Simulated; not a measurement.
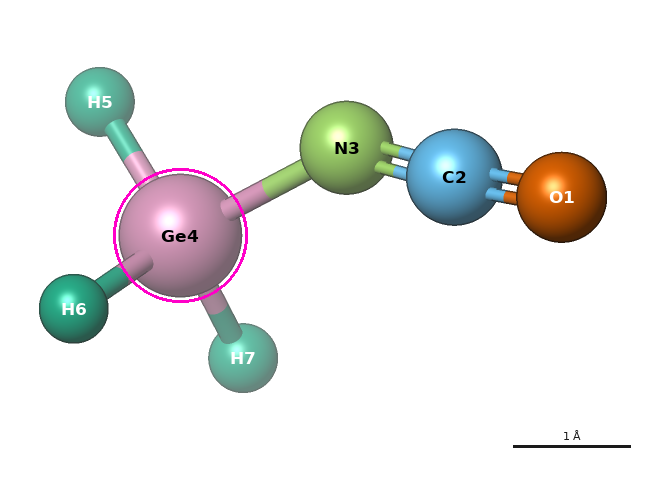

Orthographic view. Depth is shown by fading: the farther an atom, the more it takes the colour of the background. The geometry was computed by an optimisation with PBE0-D4/def2-TZVP.

> Which atoms are bonded to the circled atom?

The circled atom is Ge4; it is bonded to N3, H5, H6, H7.

> Which atom is nearest the viewer?

O1, 1.7 Å in front of the mean position.

> Which two atoms are farthest apart in space?

O1 and H5, 5.05 Å.

> Of Ge4 and H6, which is nearer the viewer?

H6; the bond to Ge4 points away from the viewer, so it looks shorter than its 1.53 Å.

Run time: the PBE0-D4/def2-TZVP relaxation behind this (7 atoms in its input) took 21 s on 2 threads of AMD EPYC 7R13. The host was shared, so the time is rough. The program was a development build.
